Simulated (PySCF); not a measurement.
# C₇H₉N (benzylamine): what the fields show

```xyz
17

N     2.6425   -0.2531    0.4922
C     1.7616    0.8101    0.0180
C     0.3162    0.3842   -0.0727
C    -0.1731   -0.2110   -1.2291
C    -1.4777   -0.6679   -1.2891
C    -2.3095   -0.5392   -0.1898
C    -1.8296    0.0462    0.9694
C    -0.5247    0.5023    1.0274
H     2.5854   -1.0521   -0.1317
H     2.3425   -0.5646    1.4109
H     2.1267    1.1222   -0.9642
H     1.8651    1.6514    0.7086
H     0.4725   -0.3114   -2.0909
H    -1.8464   -1.1242   -2.1962
H    -3.3298   -0.8906   -0.2374
H    -2.4741    0.1486    1.8305
H    -0.1547    0.9612    1.9342
```

Geometry: GFN2-xTB.

All numbers below come from PBE0/pcSseg-1, SCF density, gas phase, non-relativistic in PySCF 2.14.0.

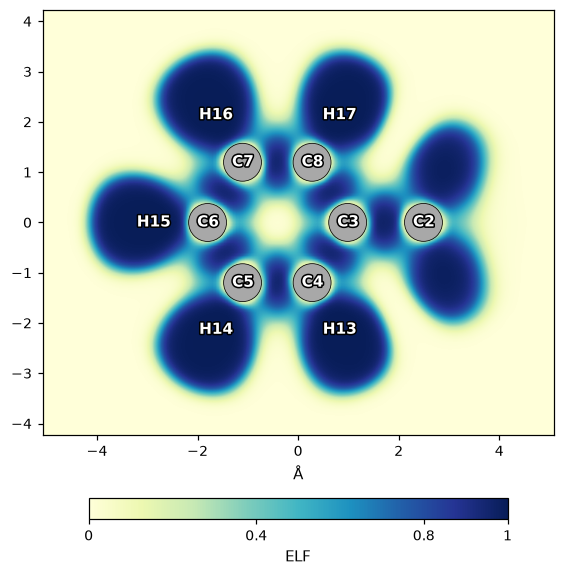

Figure 1. ELF on the plane of atoms C6, C5 and H14. Grey discs cover the atomic cores.

Q: Interpret the plot.

A: Atoms in the plane: C and H. C–C (1.38 Å): the ELF peaks at about 0.95 between the atoms: a covalent bond. C–C (1.51 Å): the ELF peaks at about 0.95 between the atoms (localised, covalent bonding). C–H (1.08 Å): the ELF climbs to about 1 towards the hydrogen, as it does in any bond to H; an ordinary covalent bond to hydrogen.

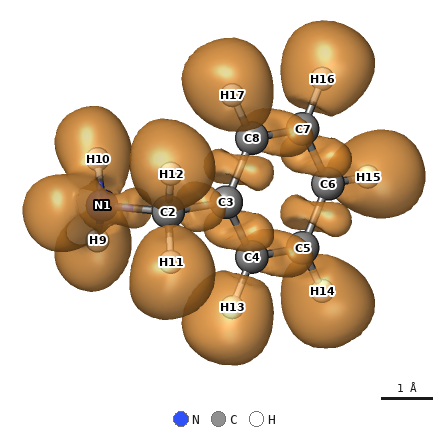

Figure 2. Isosurface of the electron localisation function at 0.75 (orange), seen at a tilt. Core shells and regions of very low density are left out.

Q: Describe the localisation domains.

A: The ELF exceeds this value in seven regions between bonded C–C atoms (shared pairs), seven regions around hydrogen nuclei and one joined region spread over several atoms (H, N), in which their bonds and any lone pairs are merged.


 C–N (1.46 Å): the ELF peaks at about 0.95 between the atoms, as expected for a shared electron pair.

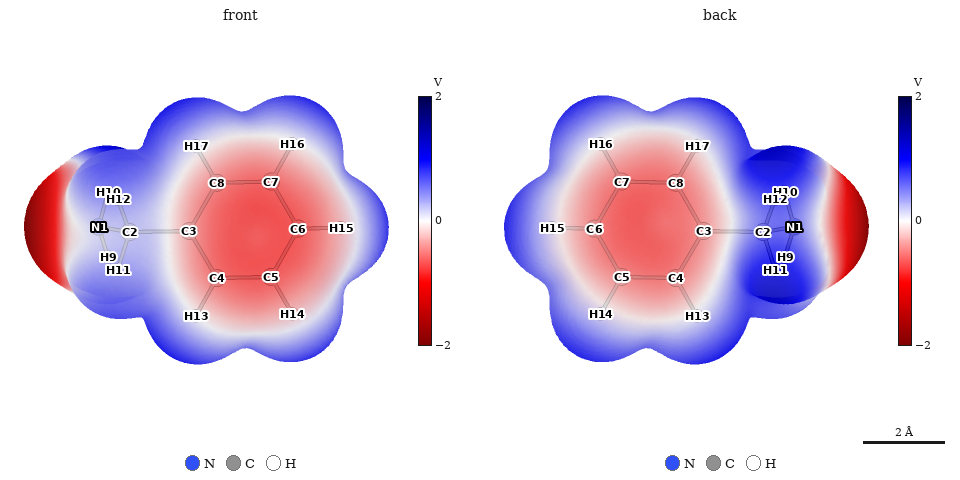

Figure 3. The electrostatic potential painted on the density surface at 0.002 e/bohr³, seen from the front and from behind; the colour scale runs from red (negative) to blue (positive).

Q: Describe the electrostatic potential map.

A: The most negative region (about −1.9 V) lies over N1, the most positive (about +1.3 V) over H9 and H10. N1 is a likely acceptor of a hydrogen bond.

Q: How polar is the molecule by this calculation?

A: Its dipole moment is 1.23 D.

The PBE0/pcSseg-1 NMR shielding run behind this (17 atoms in its input) took 53 s (wall time) on one thread of Intel Xeon Platinum 8488C, with a peak memory of 0.82 GiB. The host was shared, so the time is rough.
